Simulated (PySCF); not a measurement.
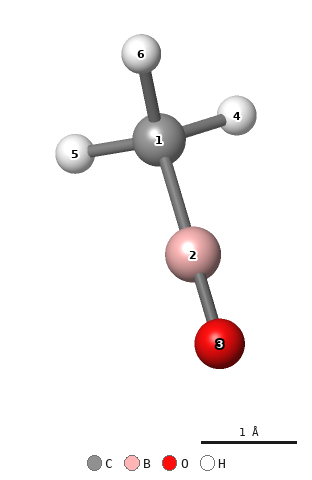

Starting structure of CH₃BO. The picture is a ball-and-stick view, seen from a free direction.

The start comes from GFN2-xTB. Its atoms were then displaced at random by about 0.01 Å.

Theory: PySCF, PBE0-D3(BJ)/def2-TZVP geometry optimisation, gas phase.

```xyz
6

C    -0.4961   -0.0520    0.0285
B     1.0199    0.0505   -0.0607
O     2.1919    0.1138   -0.1315
H    -0.8950   -0.5165   -0.8564
H    -0.8341   -0.5949    0.8894
H    -0.9625    0.9692    0.0860
```

Question: What does the optimiser find from here?

Answer: The atom that moves furthest after the best rigid fit is C1 (0.027 Å). Largest moves by element: C 0.027 Å, H 0.025 Å, O 0.022 Å, B 0.009 Å. Near-neighbour distances that change, for instance: C1–H6 1.124 → 1.092 Å, B2–O3 1.176 → 1.204 Å, C1–H5 1.072 → 1.091 Å, C1–H4 1.076 → 1.092 Å. Among the angles between lasting bonds that change: B2–C1–H5 113.3° → 110.6°, H4–C1–H6 106.3° → 108.4°. The energy falls by 6.75 kJ/mol in 6 geometry steps.

The structure at the end:

```xyz
6

C    -0.5135   -0.0337    0.0199
B     1.0107    0.0508   -0.0598
O     2.2111    0.1172   -0.1220
H    -0.9150   -0.5267   -0.8678
H    -0.8204   -0.6028    0.8992
H    -0.9488    0.9652    0.0858
```

The PBE0-D3(BJ)/def2-TZVP geometry optimisation behind this (6 atoms in its input) needed 30 s of wall time on one thread of Arm Neoverse N1, with a peak memory of 0.44 GiB. The host was shared with other jobs, which can slow a run.
